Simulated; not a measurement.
A series of calculations on AlSiH$_{2}$ClF

**1. Relaxation**

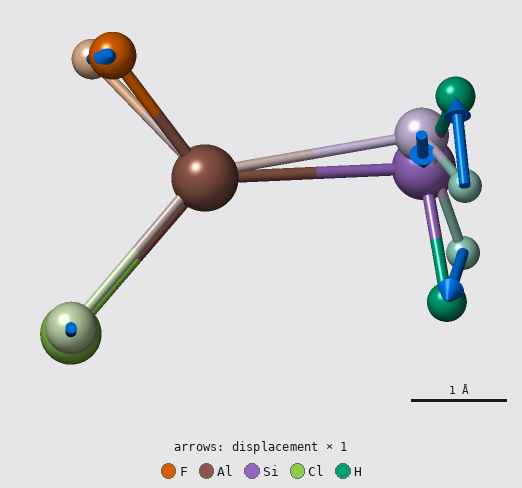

This is a relaxation of AlSiH2ClF (charge −1). The starting structure is drawn faded, the final one solid; blue arrows show the displacements, at their true length. The two geometries are superimposed by the best rigid fit.

The picture is a ball-and-stick view, seen at a tilt.

The run was meant to prepare an end point of a later path (inversion) calculation, from a guessed geometry; whether the relaxed structure still is that end point isn't judged here.

Theory: RKS PBE0-D4/def2-SVP. Settings: no spin polarisation; force threshold 0.015 eV/Å; at most 40 steps.

**What did the optimiser do to the structure, and how much energy did it gain?**

The largest move after the best rigid fit is that of an H atom, 1.08 Å. Largest moves by element: H 1.08 Å, F 0.96 Å, Cl 0.84 Å, Si 0.59 Å, Al 0.06 Å. Near-neighbour distances that change, for instance: Al–Si 2.351 → 2.393 Å, Al–F 1.715 → 1.698 Å, H–Si 1.528 → 1.544 Å, Al–Cl 2.196 → 2.189 Å. Among the angles between lasting bonds that change: Si–Al–Cl 139.4° → 128.0°, Al–Si–H 100.2° → 90.2°, Al–Si–H 100.0° → 90.7°. Among other motions, groups turn about Al–Si by about 90°. After 25 accepted moves (27 points after the start) the energy has fallen by 6.12 kcal/mol. Largest force component: 0.88 eV/Å at the start, 0.011 eV/Å at the end. The line search rejected the trial steps at points 10, 23 of the run, counted from 0. The forces were under the threshold at step 7 (counted from 0), but the run went on from there.

Limits of the set-up: the basis has no diffuse functions, which an anion needs.

**2. Relaxation**

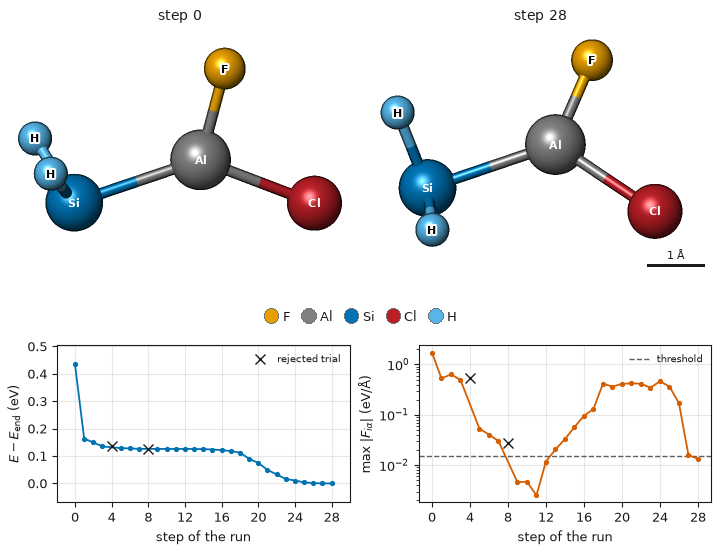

First and last geometry of a relaxation of AlSiH2ClF (charge −1), with the history of the run. A ball-and-stick model, seen at a tilt.

The run was meant to prepare an end point of a later path (inversion) calculation, from a guessed geometry; whether the relaxed structure still is that end point isn't judged here.

All numbers below come from an electronic-structure code, RKS PBE0-D4/def2-SVP. (no spin polarisation; force threshold 0.015 eV/Å; at most 40 steps)

Read the history and describe the run.

Answer. It converged. After 26 accepted moves (28 points after the start) the energy has fallen by 0.434 eV. Largest force component: 1.7 eV/Å at the start, 0.013 eV/Å at the end. The line search rejected the trial steps at points 4, 8 of the run, counted from 0. The forces were under the threshold at step 9 (counted from 0), but the run went on from there. The largest move after the best rigid fit is that of an H atom, 1.14 Å. By element the largest moves are H 1.14 Å, F 1.03 Å, Cl 1.03 Å, Si 0.49 Å, Al 0.29 Å. Some distances before and after: Al–Si 2.351 → 2.393 Å, Al–F 1.715 → 1.699 Å, H–Si 1.528 → 1.543 Å, Al–Cl 2.196 → 2.189 Å. Among the angles between lasting bonds that change: Si–Al–Cl 139.4° → 127.6°, Al–Si–H 100.2° → 90.4°, F–Al–Cl 98.6° → 104.2°. Among other motions, groups turn about Al–Si by about 90°.

Limits of the set-up: the basis has no diffuse functions, which an anion needs.

**3. Path**

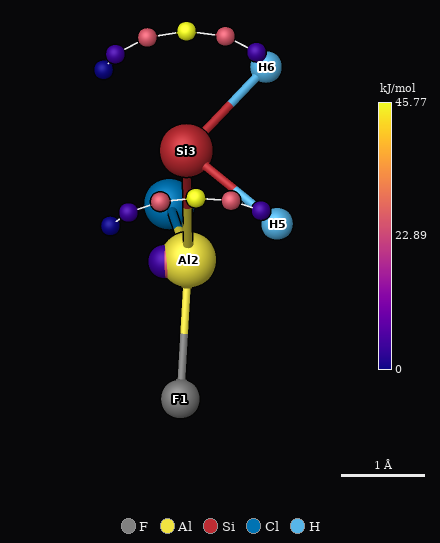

A nudged-elastic-band calculation for AlSiH2ClF (charge −1). Images are numbered from 0 (start) to 6 (end). The start is drawn whole; smaller spheres mark the moving atoms (Al, H) in the later images, joined by lines and coloured by the energy of the image relative to the start. Style: ball-and-stick. Shown from a free direction.

The calculation used RKS PBE0-D4/def2-SVP. Set-up: 5 movable images; climbing image; force threshold 0.03 eV/Å; iteration limit 58; starting path by image-dependent pair potential.

**Describe the path and its energy.**

The motion is an umbrella inversion at the Si atom. No bond forms or breaks between the ends. Among the angles between lasting bonds that change up to the highest image: Al–Si–H 90.2° → 124.3°, Al–Si–H 90.7° → 123.8°. The two ends have the same energy, and the highest point, image 3, lies 45.8 kJ/mol above the start. The band converged in 6 iterations. The largest component of the band force went from 1.1 to 0.017 eV/Å. The climbing image converged on the top of the path. Its vibrational analysis gives one imaginary mode (390i cm⁻¹), as a transition state must have.

Limits of the set-up: the basis has no diffuse functions, which an anion needs.

Wall time of the runs: PBE0-D4/def2-SVP vibrational analysis, 2.1 min; PBE0-D4/def2-SVP relaxation (2 runs, 6 atoms), 2.8 to 3 min each; PBE0-D4/def2-SVP path search (6 atoms), 3 min. They ran on one thread of Intel Xeon at 2.5 GHz (Skylake/Cascade Lake). Launch command: `dft run input.yaml --threads 1 --pin off --max-ram 2048MiB --backend cpu --events-out ev --progress --plain --runs-dir out`. The times give a sense of scale, and aren't a controlled comparison. The hosts were shared, and the program was a development build.
